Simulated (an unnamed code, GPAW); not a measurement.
# CaH2S2 (model structure): optical spectrum from first principles

Wanted: where CaH2S2 (model structure) starts to absorb, how strongly, and its refractive index. The cell was made here by substitution or stacking, whether or not such a phase is known. It was built so: All O replaced by S in the P-3m1 structure of CaH2O2. The cell is first relaxed with the unnamed code.

Main program and level: GPAW 26.7.0; DFT, PBE, plane-wave PAW (GPAW data sets), scalar-relativistic, RPA, optical limit.

## (1) The structure

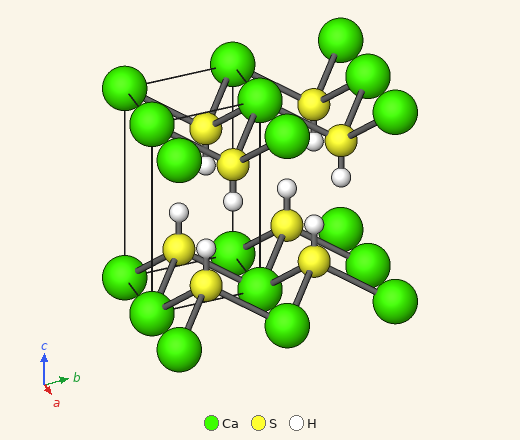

The starting structure, seen slightly off an axis (calcium green, sulfur yellow, hydrogen white). 2×2×1 cells are drawn. Bonds to atoms that aren't drawn are left out. Some periodic images of atoms are drawn too.

## (2) Relaxation

Spectra hang on bond lengths, so the cell is first brought to its minimum.

This step: DFT, PBE, plane-wave PAW, default files, scalar-relativistic, relaxation (unnamed code).

The input, input.yaml:

```yaml
crystal:
  lattice:
    - [4.2699399985, 0.0, 0.0]
    - [-2.1349699992, 3.6978765113, 0.0]
    - [0.0, 0.0, 5.8427627]
  atoms:
    - { symbol: Ca, position: [0.0, 0.0, 0.0] }
    - { symbol: S, position: [0.6666666667, 0.3333333333, 0.2341] }
    - { symbol: S, position: [0.3333333333, 0.6666666667, 0.7659] }
    - { symbol: H, position: [0.6666666667, 0.3333333333, 0.4285] }
    - { symbol: H, position: [0.3333333333, 0.6666666667, 0.5715] }
kpoints:
  mp_grid: { grid: [6, 6, 4] }
scf:
  occupations: { method: fermi_dirac, width: 0.05 }
hamiltonian:
  xc: pbe
output:
  forces: true
  stress: true
relax:
  f_tol: 0.02
  max_steps: 50
  cell: {}
```

Command:

```sh
$ dft run input.yaml --threads 1 --pin off --max-ram 4096MiB --backend cpu --events-out ev --progress --plain --runs-dir out
```

Numbers of over 12 decimals in the logs are rounded to 6 here.

The program printed:

```text
Engine: dft, aarch64-unknown-linux-gnu
Pseudopotentials: kind: paw
Pseudopotential: Ca, paw, valence charge 10, recommended cutoff 420 eV (normal), Ca.paw
Pseudopotential: S, paw, valence charge 6, recommended cutoff 420 eV (normal), S.paw
Pseudopotential: H, paw, valence charge 1, recommended cutoff 420 eV (normal), H.paw
Functional definition: PBE
  parameter kappa = 0.804
  parameter beta = 0.066725
  exchange = pbe_x(kappa = kappa, mu = beta*pi^2/3)
  correlation = pbe_c(beta = beta)
Crystal: 5 atoms, lattice volume = 92.256 Å³
Basis set: ecut = 420 eV, 1789 PW (Γ), exchange–correlation on 60×60×80 points (8 copies of the dense FFT grid, shifted against one another)
Bands: 17, of which v1, the nominal top of the filled ones, is band 12 counted from 1 (11 counted from 0)
Symmetry: 12 space group operations
Space group: P-3m1 (ITA 164), of the structure as read, at distance tolerance 4.5e-5 Å
k-points: 24 of 144
Non-local potential: Ca, projectors of the file, l = 0: 3, l = 1: 2, l = 2: 2
Non-local potential: S, projectors of the file, l = 0: 2, l = 1: 2, l = 2: 2
Non-local potential: H, projectors of the file, l = 0: 2, l = 1: 1
PAW form: soft (Blöchl's): semilocal exchange-correlation on the pseudo side does not see the compensation charge
PAW one-centre angular grid: Ca, 110 points (default); XC on 64 Gauss nodes
PAW one-centre angular grid: S, 110 points (default); XC on 64 Gauss nodes
PAW one-centre angular grid: H, 110 points (default); XC on 64 Gauss nodes
Initial density: superposition of atomic densities (neutral atoms: chi_scale 0, normalization atom), corrected by the library's trained network
Initial wavefunctions: pseudopotential atomic-orbital guess
Functional: x = pbe(κ = 0.804, μ = 0.219515), c = pbe(β = 0.066725)
SCF iter   1: F=—  HF=-3655.553304 eV  |F-HF|=—  |Δ(HF+E_count)|=         —  Δρ=1.45e-3  dr2=1.83e-3  ethr=1.77e-3  ⟨swp⟩=8.5  Hψ=2968  notcnv=0
preconditioner: auto → Resta (q_TF=auto, 2.180 Å⁻¹)  ε∞=3.2  [insulator: Δε(μ)=3.505 eV  Ē_g=10.398 eV  σ=0.050 eV  W_gap=1.00  n_scr=22 (ndim 8)  ℏωp=15.5 eV  f_vac=0.040  D(μ)=0.00/eV (n_scr^D=0)  ε∞_Penn≈3.2]
SCF iter   2: F=—  HF=-3655.549753 eV  |F-HF|=—  |Δ(HF+E_count)|=   3.55e-3  Δρ=8.91e-4  dr2=3.90e-4  ethr=7.64e-6  ⟨swp⟩=2.3  Hψ=797  notcnv=0
SCF iter   3: F=—  HF=-3655.549772 eV  |F-HF|=—  |Δ(HF+E_count)|=   1.98e-5  Δρ=3.15e-4  dr2=6.62e-5  ethr=1.63e-6  ⟨swp⟩=2.1  Hψ=556  notcnv=0  defer=3
SCF iter   4: F=—  HF=-3655.549686 eV  |F-HF|=—  |Δ(HF+E_count)|=   8.68e-5  Δρ=6.85e-5  dr2=7.50e-6  ethr=2.76e-7  ⟨swp⟩=2.0  Hψ=527  notcnv=0  defer=1
SCF iter   5: F=—  HF=-3655.549691 eV  |F-HF|=—  |Δ(HF+E_count)|=   5.09e-6  Δρ=2.01e-5  dr2=6.37e-7  ethr=3.13e-8  ⟨swp⟩=2.0  Hψ=528  notcnv=0  defer=1
SCF iter   6: F=-3655.549691 eV  HF=-3655.549691 eV  |F-HF|=9.48e-9  |Δ(HF+E_count)|=   4.65e-7  Δρ=2.61e-6  dr2=4.39e-9  ethr=4.17e-10  ⟨swp⟩=5.0  Hψ=1479  notcnv=0
SCF 1 converged in 6 iterations: F = -3655.549691 eV  dr2 = 4.39e-9
  greatest PAW one-centre occupation: 0.995 electrons in one spin orbital (limit 2), on the Ca atom at site 0 (counted from 0), in its partial waves of l = 0
relax step   1: F+E_penalty+E_count = -3655.54969116 eV  Δ(F+E_penalty+E_count) = +0.000e0 eV  max|allowed force component| = 9.573e0 eV/Å  Δτ_max = 0.0000 Å  P = +14.390 GPa  Ω = 92.256 Å³  (6 SCF iters, dr2 threshold 1.00e-7 eV, accepted)
Crystal: 5 atoms, lattice volume = 102.947 Å³
Basis set: ecut = 420 eV, 2043 PW (Γ), exchange–correlation on 60×60×80 points (8 copies of the dense FFT grid, shifted against one another)
Initial density: handed on by an earlier stage of this run
Initial wavefunctions: those handed on with the density
iter 1 solved again at ethr=9.49e-4 eV; its pass at ethr=3.10e-3 eV (dr2=2.28e-1 eV) is discarded
SCF iter   1: F=—  HF=-3657.008396 eV  |F-HF|=—  |Δ(HF+E_count)|=         —  Δρ=2.04e-2  dr2=2.34e-1  ethr=9.49e-4  ⟨swp⟩=1.0  Hψ=2959  notcnv=0
preconditioner: auto → Resta (q_TF=auto, 2.140 Å⁻¹)  ε∞=3.2  [insulator: Δε(μ)=3.755 eV  Ē_g=9.957 eV  σ=0.050 eV  W_gap=1.00  n_scr=22 (ndim 8)  ℏωp=14.6 eV  f_vac=0.133  D(μ)=0.00/eV (n_scr^D=0)  ε∞_Penn≈3.2]
SCF iter   2: F=—  HF=-3656.962980 eV  |F-HF|=—  |Δ(HF+E_count)|=   4.54e-2  Δρ=9.34e-3  dr2=5.07e-2  ethr=9.49e-4  ⟨swp⟩=2.0  Hψ=671  notcnv=0
SCF iter   3: F=—  HF=-3656.956239 eV  |F-HF|=—  |Δ(HF+E_count)|=   6.74e-3  Δρ=1.65e-3  dr2=2.71e-3  ethr=2.11e-4  ⟨swp⟩=3.0  Hψ=721  notcnv=0
SCF iter   4: F=—  HF=-3656.957166 eV  |F-HF|=—  |Δ(HF+E_count)|=   9.27e-4  Δρ=3.26e-4  dr2=2.06e-4  ethr=1.13e-5  ⟨swp⟩=2.4  Hψ=614  notcnv=0
SCF iter   5: F=—  HF=-3656.957261 eV  |F-HF|=—  |Δ(HF+E_count)|=   9.54e-5  Δρ=8.50e-5  dr2=9.34e-6  ethr=8.60e-7  ⟨swp⟩=2.0  Hψ=600  notcnv=0
SCF iter   6: F=—  HF=-3656.957279 eV  |F-HF|=—  |Δ(HF+E_count)|=   1.79e-5  Δρ=2.13e-5  dr2=6.67e-7  ethr=3.89e-8  ⟨swp⟩=2.3  Hψ=592  notcnv=0
SCF iter   7: F=-3656.957283 eV  HF=-3656.957282 eV  |F-HF|=2.95e-7  |Δ(HF+E_count)|=   3.34e-6  Δρ=5.33e-6  dr2=4.88e-8  ethr=2.08e-9  ⟨swp⟩=4.9  Hψ=1373  notcnv=0
SCF 2 converged in 7 iterations: F = -3656.957283 eV  dr2 = 4.88e-8
relax step   2: F+E_penalty+E_count = -3656.95728264 eV  Δ(F+E_penalty+E_count) = -1.408e0 eV  max|allowed force component| = 3.472e0 eV/Å  Δτ_max = 0.1398 Å  P = +4.821 GPa  Ω = 102.947 Å³  energy of the carried Pulay correction = -4.310e-3 eV  (7 SCF iters, dr2 threshold 5.00e-7 eV, accepted)
Crystal: 5 atoms, lattice volume = 104.540 Å³
Basis set: ecut = 420 eV, 2079 PW (Γ), exchange–correlation on 60×60×80 points (8 copies of the dense FFT grid, shifted against one another)
iter 1 solved again at ethr=1.46e-3 eV; its pass at ethr=3.10e-3 eV (dr2=3.51e-1 eV) is discarded
SCF iter   1: F=—  HF=-3657.241134 eV  |F-HF|=—  |Δ(HF+E_count)|=         —  Δρ=2.44e-2  dr2=3.58e-1  ethr=1.46e-3  ⟨swp⟩=1.0  Hψ=3035  notcnv=0
preconditioner: auto → Resta (q_TF=auto, 2.135 Å⁻¹)  ε∞=3.3  [insulator: Δε(μ)=3.503 eV  Ē_g=9.584 eV  σ=0.050 eV  W_gap=1.00  n_scr=22 (ndim 8)  ℏωp=14.5 eV  f_vac=0.051  D(μ)=0.00/eV (n_scr^D=0)  ε∞_Penn≈3.3]
SCF iter   2: F=—  HF=-3657.174613 eV  |F-HF|=—  |Δ(HF+E_count)|=   6.65e-2  Δρ=1.13e-2  dr2=7.08e-2  ethr=1.46e-3  ⟨swp⟩=2.3  Hψ=615  notcnv=0
SCF iter   3: F=—  HF=-3657.162865 eV  |F-HF|=—  |Δ(HF+E_count)|=   1.17e-2  Δρ=1.33e-3  dr2=1.54e-3  ethr=2.95e-4  ⟨swp⟩=2.1  Hψ=720  notcnv=0
SCF iter   4: F=—  HF=-3657.163383 eV  |F-HF|=—  |Δ(HF+E_count)|=   5.18e-4  Δρ=3.58e-4  dr2=1.82e-4  ethr=6.43e-6  ⟨swp⟩=2.8  Hψ=632  notcnv=0
SCF iter   5: F=—  HF=-3657.163534 eV  |F-HF|=—  |Δ(HF+E_count)|=   1.51e-4  Δρ=5.80e-5  dr2=6.20e-6  ethr=7.58e-7  ⟨swp⟩=2.2  Hψ=570  notcnv=0
SCF iter   6: F=—  HF=-3657.163548 eV  |F-HF|=—  |Δ(HF+E_count)|=   1.40e-5  Δρ=1.84e-5  dr2=5.24e-7  ethr=2.08e-9  ⟨swp⟩=5.0  Hψ=1454  notcnv=0
SCF iter   7: F=-3657.163550 eV  HF=-3657.163550 eV  |F-HF|=8.42e-8  |Δ(HF+E_count)|=   1.74e-6  Δρ=5.77e-6  dr2=6.78e-8  ethr=2.08e-9  ⟨swp⟩=4.4  Hψ=1240  notcnv=0
SCF 3 converged in 7 iterations: F = -3657.163550 eV  dr2 = 6.78e-8
relax step   3: F+E_penalty+E_count = -3657.16354975 eV  Δ(F+E_penalty+E_count) = -2.063e-1 eV  max|allowed force component| = 1.479e0 eV/Å  Δτ_max = 0.1946 Å  P = -0.852 GPa  Ω = 104.540 Å³  energy of the carried Pulay correction = -4.913e-3 eV  (7 SCF iters, dr2 threshold 5.00e-7 eV, accepted)
[...]
relax step   4: F+E_penalty+E_count = -3657.29480585 eV  Δ(F+E_penalty+E_count) = -1.313e-1 eV  max|allowed force component| = 2.978e-1 eV/Å  Δτ_max = 0.1706 Å  P = -0.300 GPa  Ω = 108.110 Å³  energy of the carried Pulay correction = -6.229e-3 eV  (6 SCF iters, dr2 threshold 5.00e-7 eV, accepted)
[...]
relax step   5: F+E_penalty+E_count = -3657.30172879 eV  Δ(F+E_penalty+E_count) = -6.923e-3 eV  max|allowed force component| = 8.295e-2 eV/Å  Δτ_max = 0.0064 Å  P = -0.142 GPa  Ω = 106.723 Å³  energy of the carried Pulay correction = -5.723e-3 eV  (5 SCF iters, dr2 threshold 5.00e-7 eV, accepted)
[...]
relax step   6: F+E_penalty+E_count = -3657.30394442 eV  Δ(F+E_penalty+E_count) = -2.216e-3 eV  max|allowed force component| = 4.460e-3 eV/Å  Δτ_max = 0.0198 Å  P = -0.012 GPa  Ω = 105.132 Å³  energy of the carried Pulay correction = -5.134e-3 eV  (5 SCF iters, dr2 threshold 4.30e-7 eV, accepted)
[...]
relax step   7: F+E_penalty+E_count = -3657.30413396 eV  Δ(F+E_penalty+E_count) = -1.895e-4 eV  max|allowed force component| = 1.922e-3 eV/Å  Δτ_max = 0.0063 Å  P = +0.001 GPa  Ω = 104.839 Å³  energy of the carried Pulay correction = -5.025e-3 eV  (6 SCF iters, dr2 threshold 7.27e-9 eV, accepted)
[...]
relax step   8: F+E_penalty+E_count = -3657.30437720 eV  Δ(F+E_penalty+E_count) = -2.432e-4 eV  max|allowed force component| = 7.658e-3 eV/Å  Δτ_max = 0.0107 Å  P = +0.014 GPa  Ω = 104.404 Å³  energy of the carried Pulay correction = -4.862e-3 eV  (8 SCF iters, accepted)
Basis set: ecut = 420 eV, 2103 PW (Γ), exchange–correlation on 60×60×90 points (8 copies of the dense FFT grid, shifted against one another)
Initial wavefunctions: pseudopotential atomic-orbital guess (no wavefunctions were taken with the density)
iter 1 solved again at ethr=7.81e-7 eV; its pass at ethr=3.10e-3 eV (dr2=1.87e-4 eV) is discarded
SCF iter   1: F=—  HF=-3657.307061 eV  |F-HF|=—  |Δ(HF+E_count)|=         —  Δρ=3.05e-4  dr2=7.41e-6  ethr=7.81e-7  ⟨swp⟩=3.1  Hψ=3984  notcnv=0
preconditioner: auto → Resta (q_TF=auto, 2.135 Å⁻¹)  ε∞=3.3  [insulator: Δε(μ)=3.641 eV  Ē_g=9.672 eV  σ=0.050 eV  W_gap=1.00  n_scr=22 (ndim 8)  ℏωp=14.5 eV  f_vac=0.064  D(μ)=0.00/eV (n_scr^D=0)  ε∞_Penn≈3.3]
SCF iter   2: F=—  HF=-3657.308342 eV  |F-HF|=—  |Δ(HF+E_count)|=   1.28e-3  Δρ=1.56e-4  dr2=1.85e-6  ethr=3.09e-8  ⟨swp⟩=2.0  Hψ=571  notcnv=0
SCF iter   3: F=—  HF=-3657.308836 eV  |F-HF|=—  |Δ(HF+E_count)|=   4.93e-4  Δρ=6.33e-6  dr2=2.04e-8  ethr=7.71e-9  ⟨swp⟩=2.0  Hψ=600  notcnv=0
SCF iter   4: F=—  HF=-3657.308836 eV  |F-HF|=—  |Δ(HF+E_count)|=   1.29e-7  Δρ=1.65e-6  dr2=1.71e-9  ethr=8.50e-11  ⟨swp⟩=2.0  Hψ=596  notcnv=0
SCF iter   5: F=—  HF=-3657.308836 eV  |F-HF|=—  |Δ(HF+E_count)|=   5.64e-9  Δρ=4.28e-7  dr2=2.72e-10  ethr=7.13e-12  ⟨swp⟩=2.0  Hψ=581  notcnv=0
SCF iter   6: F=-3657.308836 eV  HF=-3657.308836 eV  |F-HF|=1.59e-11  |Δ(HF+E_count)|=  3.31e-10  Δρ=1.05e-7  dr2=3.09e-11  ethr=1.00e-12  ⟨swp⟩=5.0  Hψ=1359  notcnv=0
SCF 9 converged in 6 iterations: F = -3657.308836 eV  dr2 = 3.09e-11
relax step   9: F+E_penalty+E_count = -3657.30883568 eV  Δ(F+E_penalty+E_count) = -4.458e-3 eV  max|allowed force component| = 5.058e-3 eV/Å  Δτ_max = 0.0000 Å  P = +0.025 GPa  Ω = 104.404 Å³  stress off target by 3.31e-2 GPa  SCF on the basis re-selected at this cell (its energy is not comparable with the rows above)  (6 SCF iters)
basis re-selected at this cell: Δ(F+E_penalty+E_count) = -4.458e-3 eV, ΔP = +0.011 GPa vs the last step (what re-selecting the basis moved, of the pressure what is left beyond the Pulay correction that the steps carried, after the strain that the cell walked since its last selection, with what the two solves' SCF thresholds leave and, on support functions, any second-order correction that the steps lacked; it is no measure of the basis error at this ecutwfc). The dense FFT grid was sized anew with the basis: this SCF ran on 30×30×45 points, the steps before it on 30×30×40, so part of this shift can come from that change (see relax.cell in the input reference). [rest of the remark cut]
SCF converged after 6 iterations
Free energy (F): -3657.308836 eV
Harris-Foulkes:  -3657.308836 eV  (|F-HF|=1.59e-11)
Internal energy: -3657.308836 eV  (E = F + TS)
E sigma→0 (E₀):  -3657.308836 eV
Fermi energy:    3.669640 eV
--- Per-component energies (eV) ---
  E_band       = -227.551589
  E_kinetic    = 518.433042
  E_local      = -1391.601720  (includes V_loc(G=0)·N_el)
  E_nonlocal   = 123.214639
  E_hartree    = 483.799796
  E_xc         = -349.738953
  E_vxc        = -369.462843  (∫ρ·V_xc dr)
  E_paw        = -2060.079939  (= ΣΔE_a)
  E_vpaw       = -75.732052  (= ΣTr[D̂ρ^β])
  E_aug_tail   = -0.002383  (compensation charges beyond the density's cutoff)
  E_ewald      = -981.333318
  E_smearing   = -0.000000  (= −TS)
  E_closure    = -0.000000  (closes the sum)
  Σ components = -3657.308836   (vs F -3657.308836, Δ=0.00e0)
--- Forces (eV/Å), atoms counted from 1 ---
  atom   1  Ca     0.00000000     0.00000000     0.00000000
  atom   2  S     -0.00000000    -0.00000000    -0.00505757
  atom   3  S      0.00000000     0.00000000     0.00505757
  atom   4  H     -0.00000000    -0.00000000     0.00297218
  atom   5  H      0.00000000     0.00000000    -0.00297218
  max |Σ_I F_I| component: 2.31e-18 eV/Å
--- Stress (GPa, compression-positive) ---
        0.033102      -0.000000       0.000000
       -0.000000       0.033102      -0.000000
        0.000000      -0.000000       0.010004
  P = ⅓ Tr σ = 0.0254 GPa (0.254 kbar)
--- Relaxed structure (8 steps of the walk, 8 accepted, 1 SCFs on fresh bases) ---
  F+E_penalty+E_count = -3657.30883568 eV   max|allowed force component| = 5.058e-3 eV/Å   (the final SCF, on the basis selected at the relaxed cell)
  cell:  # Å, volume = 104.4036 Å³
    - [4.402764, -2.9765465809551e-11, 0]
    - [-2.201382, 3.812906, 4.528861255640879e-17]
    - [0, 7.155745070703134e-17, 6.219194]
  atoms:
    - { symbol: Ca, position: [0, 0, -1.0985345787043833e-18] }
    - { symbol: S, position: [0.666667, 0.333333, 0.212599] }
    - { symbol: S, position: [0.333333, 0.666667, 0.787401] }
    - { symbol: H, position: [0.666667, 0.333333, 0.429970] }
    - { symbol: H, position: [0.333333, 0.666667, 0.570030] }
```

It took 17 s on 1 thread of Arm Neoverse V2, shared host; peak memory 0.35 GiB.

Relaxation path:

```csv
step,energy less that of the first step (eV),largest force component (eV/Å),pressure (GPa),volume (Å³)
1,0.0000,9.5729,14.39,92.26
2,-1.4076,3.4718,4.82,102.95
3,-1.6139,1.4788,-0.85,104.54
4,-1.7451,0.2978,-0.30,108.11
5,-1.7520,0.0830,-0.14,106.72
6,-1.7543,0.0045,-0.01,105.13
7,-1.7544,0.0019,0.00,104.84
8,-1.7547,0.0077,0.01,104.40
9*,-1.7591,0.0051,0.03,104.40
```

Relaxation steps marked * repeat the geometry before them on a plane-wave basis chosen anew for their cell, so energy and pressure can jump there.

Forces are held to the 12 operations that the run works with; a distortion that breaks them can't arise in this run.

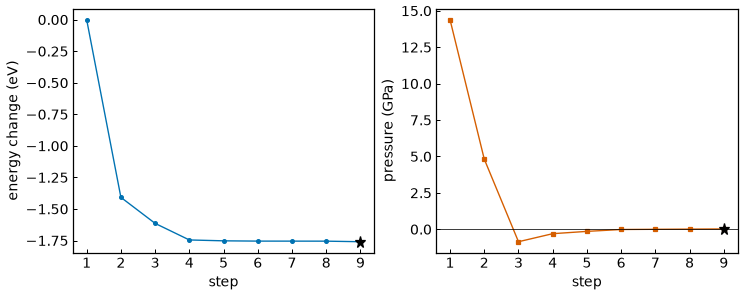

Energy and pressure along the relaxation. Stars mark steps on a basis chosen anew.

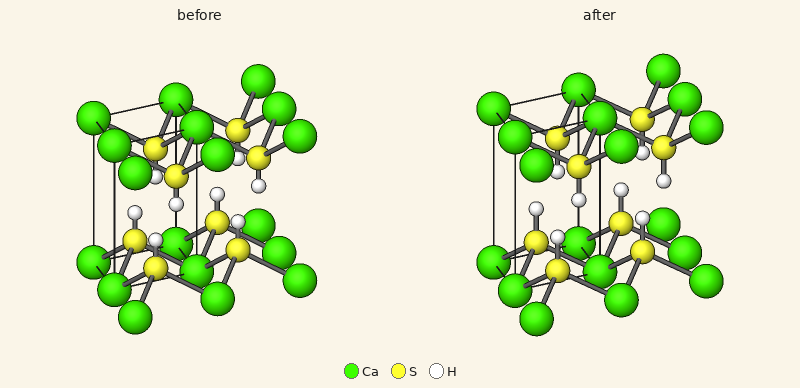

Before and after, at one scale. Bonds to atoms that aren't drawn are left out.

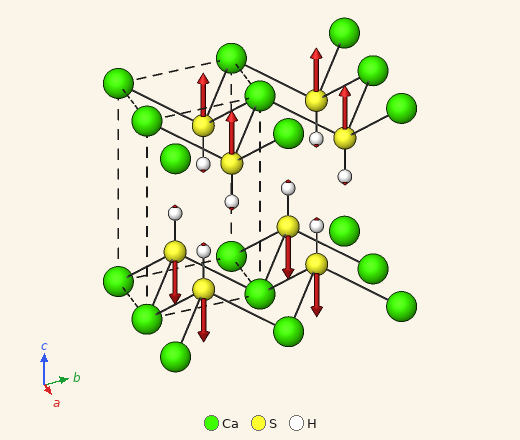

Displacements in the relaxation, exaggerated, measured against the changing cell; the longest in the cell stands for 0.13 Å. Bonds to atoms that aren't drawn are left out. 2×2×1 cells are drawn. Some periodic images of atoms are drawn too.

| conventional cell, symmetrised | before | after | change |
| --- | --- | --- | --- |
| a (Å) | 4.270 | 4.403 | +3.1 % |
| b (Å) | 4.270 | 4.403 | +3.1 % |
| c (Å) | 5.843 | 6.219 | +6.4 % |
| volume (Å³/atom) | 18.45 | 20.88 | +13.2 % |

The atoms that moved most (Å, as changes of fractional coordinates times the final cell):

```
atom     dx     dy      dz  length
  S2  0.000  0.000  -0.134   0.134
  S3  0.000  0.000   0.134   0.134
  H5  0.000  0.000  -0.009   0.009
  H4  0.000  0.000   0.009   0.009
```

Final coordinates:

```xyz
5
Lattice="4.4028 0.0000 0.0000 -2.2014 3.8129 0.0000 0.0000 0.0000 6.2192" Properties=species:S:1:pos:R:3 pbc="T T T"
Ca    0.0000    0.0000    0.0000
S     2.2014    1.2710    1.3222
S     0.0000    2.5419    4.8970
H     2.2014    1.2710    2.6741
H     0.0000    2.5419    3.5451
```

The relaxation ends with a largest force component of 0.0051 eV/Å and a pressure of 0.03 GPa.

[end of part 1 of 2]

[Machine, clock and banner lines and Python warnings are left out of the logs.]

[Logs are printed without paths, hosts, clocks, repeated set-up lines and the standing remarks that a program may print on its own settings, such as how far it seeks lower states.]

[Hosts, paths, dates, database ids (printed as entryN), source tags and the programs' standing remarks are cut or masked in the printed files.]
